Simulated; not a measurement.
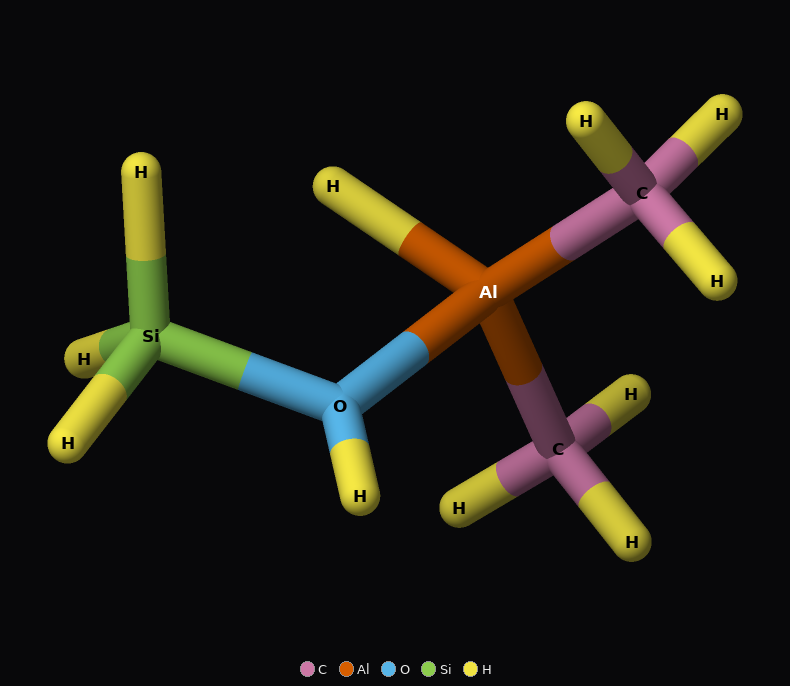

The picture shows the input geometry.

Input:

```yaml
crystal:
  periodic: [false, false, false]
  atoms:
    - {symbol: C, position_ang: [-1.340619, 0.868382, 1.619357]}
    - {symbol: Al, position_ang: [0.186908, 0.075544, 0.672410]}
    - {symbol: C, position_ang: [0.881629, -1.675672, 1.229894]}
    - {symbol: O, position_ang: [-0.426540, -0.181456, -1.182581]}
    - {symbol: Si, position_ang: [0.464470, 0.734768, -2.312053]}
    - {symbol: H, position_ang: [-2.175002, 0.164548, 1.716880]}
    - {symbol: H, position_ang: [-1.064768, 1.162631, 2.637920]}
    - {symbol: H, position_ang: [-1.722448, 1.765553, 1.122139]}
    - {symbol: H, position_ang: [1.257387, 1.111464, 0.007444]}
    - {symbol: H, position_ang: [0.086751, -2.425006, 1.318205]}
    - {symbol: H, position_ang: [1.631350, -2.070256, 0.536865]}
    - {symbol: H, position_ang: [1.359272, -1.616037, 2.213994]}
    - {symbol: H, position_ang: [-1.113253, -0.767266, -1.509838]}
    - {symbol: H, position_ang: [1.877613, 0.316605, -2.341863]}
    - {symbol: H, position_ang: [0.265648, 2.178699, -2.094391]}
    - {symbol: H, position_ang: [-0.191401, 0.334901, -3.590182]}
basis:
  gaussian: {orbitals: def2-SVP}
hamiltonian: {xc: {name: r2SCAN}, dispersion: rvv10}
md: {timestep: 1 fs, n_steps: 50, ensemble: nvt_nose_hoover, temperature: 300, initial_velocities: maxwell_boltzmann, seed: 726}
```

It was started with:

```sh
dft run in.yaml --threads 4 --pin off --events-out ev --progress --plain --max-ram 11315MiB
```

Output (its end):

```
mean field -18761.95963679 eV, -689.4892993390 hartree, gradient 2.2e-5 eV, S^2 0.000000; 1 other end points of the search recorded, 0 dependent functions left out
the calculation of the forces begins
reference -18761.95965004 eV, -689.4892998258 hartree; 29, 29 occupied and 104, 104 virtual orbitals, 1486 factors
md step    50: t =    50.00 fs  T =   103.0 K  F+E_penalty+E_count = -18761.95963679 eV  E_kin = 0.186446 eV  conserved = -18761.80058369 eV  (29 SCF iters)
Total energy: -18761.95965004 eV, -689.4892998258 hartree
Atom 0 at    -1.371499     0.973828     1.390792 Å, force     0.562320     1.130841     0.575825 eV/Å
Atom 1 at     0.181771    -0.020847     0.650463 Å, force    -0.056488     0.165175     0.394583 eV/Å
Atom 2 at     1.080868    -1.703850     1.231595 Å, force    -0.377369    -0.588993     0.765763 eV/Å
Atom 3 at    -0.575220    -0.108067    -1.141076 Å, force     2.000086     0.655307     1.838505 eV/Å
Atom 4 at     0.463988     0.735994    -2.179351 Å, force     0.455595     0.686382    -1.306544 eV/Å
Atom 5 at    -2.287019     0.419132     1.686573 Å, force     0.184838     0.138839    -0.252618 eV/Å
Atom 6 at    -1.112279     1.649305     2.272080 Å, force    -0.218671    -0.717167    -0.677100 eV/Å
Atom 7 at    -1.591665     1.709555     0.559497 Å, force    -0.192465    -0.603621     0.577570 eV/Å
Atom 8 at     1.237289     1.000386    -0.150661 Å, force    -0.176254    -0.190081     0.066906 eV/Å
Atom 9 at     0.456704    -2.620745     1.068538 Å, force    -0.049902     0.440978     0.240562 eV/Å
Atom 10 at     1.946422    -1.929764     0.600977 Å, force     0.474962     0.215258    -0.140153 eV/Å
Atom 11 at     1.437616    -1.779640     2.316664 Å, force    -0.425214     0.272346    -1.146687 eV/Å
Atom 12 at    -1.266190    -0.550381    -1.546388 Å, force    -2.561509    -1.620672    -1.280400 eV/Å
Atom 13 at     1.768035     0.042754    -2.349970 Å, force     0.003930     0.141221     0.019612 eV/Å
Atom 14 at     0.474747     2.225552    -2.048537 Å, force     0.038731    -0.250152     0.024707 eV/Å
Atom 15 at    -0.347817     0.450102    -3.457031 Å, force     0.337410     0.124341     0.299468 eV/Å
Dipole moment:    -0.263400    -0.211125    -0.346290 e Å
```

The run converged.

Time and hardware: the run behind this (16 atoms in its input) needed 4.9 min of wall time on 4 threads of Arm Neoverse V2. The host was shared, so the time is rough. The program was a development build.
